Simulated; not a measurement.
# Single-point calculation, with input and output: P2

The run: single-point calculation of P2 (diphosphorus), SMILES P#P. Method and program: CCSD/6-311G**, RHF.

A bond length was changed on purpose from its optimised value.

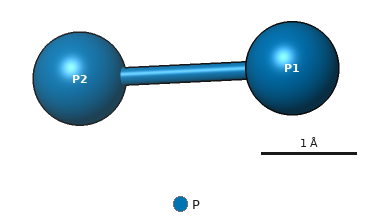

*The structure as given in the input (ball-and-stick view, seen at a tilt; atoms are numbered from 1 in the order of the input).*

Bond lengths as drawn: P–P 2.37 Å.

**Input**
```yaml
crystal:
  periodic: [false, false, false]
  atoms:
    - symbol: P
      position_ang: [0.000000, 0.000000, -0.473400]
    - symbol: P
      position_ang: [0.000000, 0.000000, 1.893400]
basis:
  gaussian: {orbitals: 6-311G_st__st_.json}
correlation: {method: ccsd}
```

Command:
```bash
dft run in.yaml --threads 1 --pin off --max-ram 2610MiB --events-out events.jsonl --progress --plain --runs-dir runs
```

**Output**
```
Functional definition: HF
  name "HF"
  exchange = exact_x
  correlation = 0
416 factors; integrals over basis functions are off by at most 6.4e-4 eV
mean field evaluation 1: about -18540.2122 eV, gradient 4.6e0 eV
mean field evaluation 2: about -18540.2209 eV, gradient 4.7e0 eV
mean field evaluation 4: about -18540.3796 eV, gradient 4.7e-1 eV
mean field evaluation 8: about -18540.3803 eV, gradient 2.3e-4 eV
mean field evaluation 16: about -18540.4110 eV, gradient 6.8e-3 eV
mean field evaluation 32: about -18540.3803 eV, gradient 2.3e-6 eV
mean field evaluation 64: about -18537.8009 eV, gradient 4.7e-3 eV
mean field evaluation 96: about -18537.8009 eV, gradient 7.5e-4 eV
mean field -18540.41101166 eV, -681.3475375366 hartree, gradient 2.1e-6 eV, S^2 0.000000; 6 other end points of the search recorded, 0 dependent functions left out; unrestricted orbitals would lower it
mean field evaluation 128: about -18540.7309 eV, gradient 2.3e0 eV
mean field evaluation 160: about -18543.0117 eV, gradient 1.6e-1 eV
mean field evaluation 192: about -18541.6163 eV, gradient 4.1e0 eV
determinant -18540.41101166 eV, -681.3475375366 hartree, with singles and doubles -18548.09137740 eV, -681.6297857716 hartree
determinant -18540.38025561 eV, -681.3464072727 hartree, with singles and doubles -18548.07362670 eV, -681.6291334455 hartree
determinant -18537.80093975 eV, -681.2516191631 hartree, with singles and doubles -18543.38192602 eV, -681.4567166255 hartree
determinant -18540.41101166 eV, -681.3475375366 hartree, with singles and doubles -18548.09164683 eV, -681.6297956731 hartree
determinant -18540.41101166 eV, -681.3475375366 hartree, with singles and doubles -18548.09958165 eV, -681.6300872722 hartree
determinant -18540.38025561 eV, -681.3464072727 hartree, with singles and doubles -18548.07857646 eV, -681.6293153459 hartree
unrestricted determinant -18543.01293317 eV, -681.4431563883 hartree, S^2 1.7911
10 core orbitals not correlated: weight in the atoms' cores, before any rotation towards them, 1.000 or more for the frozen orbitals, at most 0.000 for the correlated occupied ones
reference -18540.38025561 eV, -681.3464072727 hartree; 5, 5 occupied and 39, 39 virtual orbitals, 416 factors
second order -7.97529172 eV of doubles, -0.00000000 eV of singles
cycle   1  -6.60228698 eV  change     1.3e0 eV  update   2.3e-1
cycle   2  -7.40846166 eV  change   -8.1e-1 eV  update   1.2e-1
cycle   3  -7.58352132 eV  change   -1.8e-1 eV  update   3.7e-2
cycle   4  -7.68967555 eV  change   -1.1e-1 eV  update   1.9e-2
cycle   5  -7.69337221 eV  change   -3.7e-3 eV  update   5.1e-3
cycle   6  -7.69257740 eV  change    7.9e-4 eV  update   2.0e-3
cycle   7  -7.69876617 eV  change   -6.2e-3 eV  update   7.8e-4
cycle   8  -7.69845355 eV  change    3.1e-4 eV  update   1.5e-4
cycle   9  -7.69829134 eV  change    1.6e-4 eV  update   4.4e-5
cycle  10  -7.69833224 eV  change   -4.1e-5 eV  update   1.3e-5
cycle  11  -7.69832079 eV  change    1.1e-5 eV  update   4.4e-6
cycle  12  -7.69831702 eV  change    3.8e-6 eV  update   1.1e-6
WARN: the results are in doubt because among natural orbitals full CI differs from the method by -0.253 eV
Total energy: -18548.07857263 eV, -681.6293152050 hartree
In doubt: among natural orbitals full CI differs from the method by -0.253 eV
```

**Results in brief**

```json
{"quantity": "outcome", "value": "converged"}
{"quantity": "total energy", "value": "−681.629315 hartree"}
{"quantity": "SCF energy", "value": "−681.346407 hartree"}
{"quantity": "MP2 energy", "value": "−681.639494 hartree"}
{"quantity": "CCSD energy", "value": "−681.629315 hartree"}
{"quantity": "correlation energy", "value": "−0.282908 hartree"}
{"quantity": "basis functions", "value": "54"}
{"quantity": "T1 diagnostic", "value": "0.029"}
{"quantity": "SCF solution under orbital rotations", "value": "saddle within restricted orbitals"}
{"quantity": "hardware", "value": "1 thread of Arm Neoverse V1, 24 GiB of memory available, shared host"}
{"quantity": "wall time", "value": "2.9 s"}
{"quantity": "peak memory", "value": "0.098 GiB"}
```
